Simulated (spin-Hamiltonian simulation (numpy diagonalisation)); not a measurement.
# Mo⁵⁺: a simulated EPR spectrum

A spin Hamiltonian for Mo⁵⁺, solved numerically at 9.5 GHz and averaged over a powder, gives this EPR spectrum. It is a simulation with set parameters, not a fit to a sample.

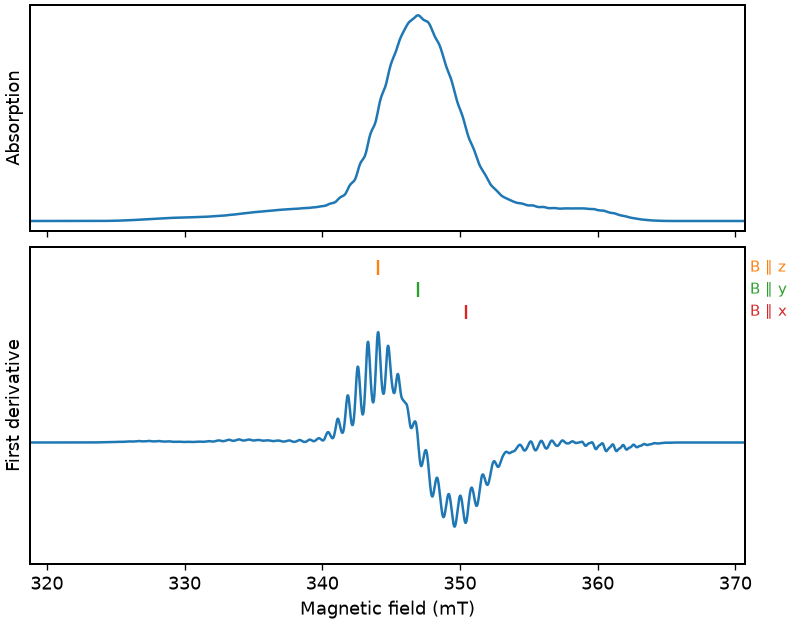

Parameters: spin S = 1/2; g = 1.9368, 1.9564 and 1.9730 along x, y and z; A(⁹⁵Mo) = 91.7, 99.3 and 183 MHz along x, y and z; four neighbouring Li atoms with an isotropic coupling of 21.7 MHz and a dipolar one of 1.50 MHz to ⁷Li; line width 0.3 mT from peak to peak.

The marks above the curve show where single crystallites absorb with the field along the named axis, hyperfine splitting left out, without the splitting by neighbouring nuclei. By hν = g μ_B B the g values put the signals for fields along x, y and z at 350.5, 346.9 and 344.0 mT, before nuclei split or broaden them. A quarter of molybdenum atoms have a nuclear spin (⁹⁵Mo and ⁹⁷Mo, both 5/2), and the splitting of up to 6.6 mT a step puts their lines on both sides of the strong signal of the rest. Four equivalent ⁷Li neighbours divide every line further into 13, 0.79 mT apart on average; the dipolar part of the coupling changes this with the direction of the field and adds shoulders.
